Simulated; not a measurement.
# Electron bands of 1T-CdI₂ bilayer

1T-CdI₂ bilayer; a = 4.243 Å in the plane. These bands were taken from a PBE calculation by the program (a plane-wave cutoff of 420 eV and 12 × 12 × 1 k-points). Zero is the top of the valence band.

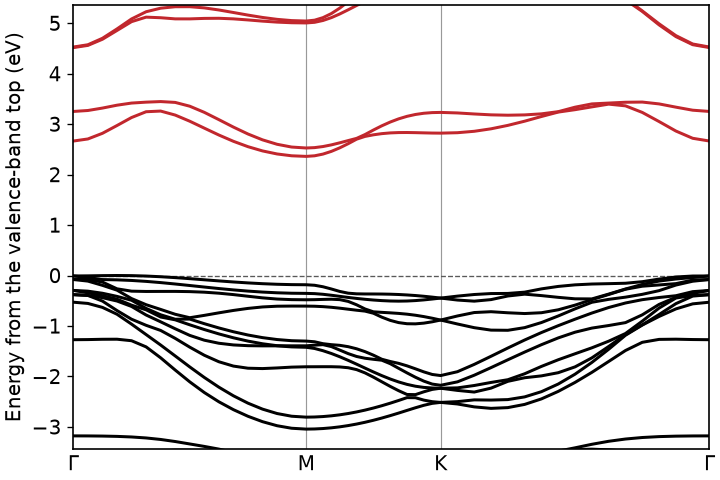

On the lines shown, the highest filled state is between Γ and M (about 19 % of the way from Γ), the lowest empty one at M. That makes an indirect gap of 2.36 eV. Vertical transitions start at 2.54 eV, at M. PBE as a rule gives too small a gap, so the measured one is probably larger. Spin–orbit coupling is left out.

| point | highest filled (eV) | lowest empty (eV) | difference (eV) |
| --- | --- | --- | --- |
| Γ | −0.01 | 2.66 | 2.67 |
| M | −0.18 | 2.36 | 2.54 |
| K | −0.45 | 2.82 | 3.27 |

The run (SCF, bands and DOS, PBE-D3(BJ), CdI2, 6 atoms, k-mesh 12×12×1, cutoff 420 eV) took 63 s on 4 threads of Intel Xeon at 2.50GHz (Skylake/Cascade Lake), shared host.
